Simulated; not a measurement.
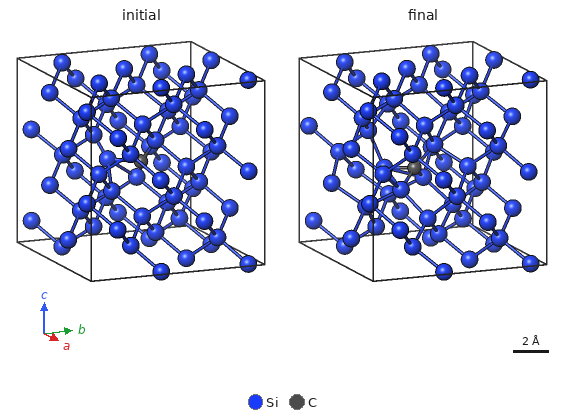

The structure of a defect cell of composition Si64C (cell charge +3) before (left) and after (right) a relaxation, at one scale.

A ball-and-stick model of the cell of the calculation (origin shifted), seen slightly off an axis.

These are results of DFT, PBEsol, PAW, plane waves, not measurements. (plane-wave cutoff 420 eV; k-point mesh 1 × 1 × 1; mesh shifted by (0.25, 0.25, 0.25); collinear spin; atoms relaxed in a fixed cell; force threshold 0.03 eV/Å; at most 80 steps)

Question: Summarise the run.

Answer: Over 8 geometry steps the energy falls by 9.682 eV per cell of the calculation. Largest force component: 25 eV/Å at the start, 0.011 eV/Å at the end. The C atom moves most: 0.66 Å along [−1 −1 −1]. By element the largest moves are C 0.66 Å, Si 0.63 Å. The lattice vectors keep their values. Some distances before and after: Si–Si 3.484 → 2.672 Å, Si–Si 3.435 → 2.671 Å, Si–Si 1.611 → 2.336 Å, C–Si 2.625 → 1.963 Å. Bond angles that change, for instance: Si–Si–Si 89.6° → 64.3°, Si–Si–Si 88.2° → 64.3°, Si–Si–Si 112.0° → 97.4°.

Limits of the set-up: the cell is charged, on a uniform background, and energies carry no finite-size correction.

Timing: the PBEsol relaxation behind this (65 atoms in its input) took 7 s of wall time on one NVIDIA GB200 GPU, with 8 threads of Arm Neoverse V2. The command was `dft run in.yaml --threads 8 --pin off --max-ram 118750MiB --runs-dir r --events-out ev --progress --plain --backend cuda --devices 0, --max-vram 170GiB`. The host was shared, and the program was a development build.
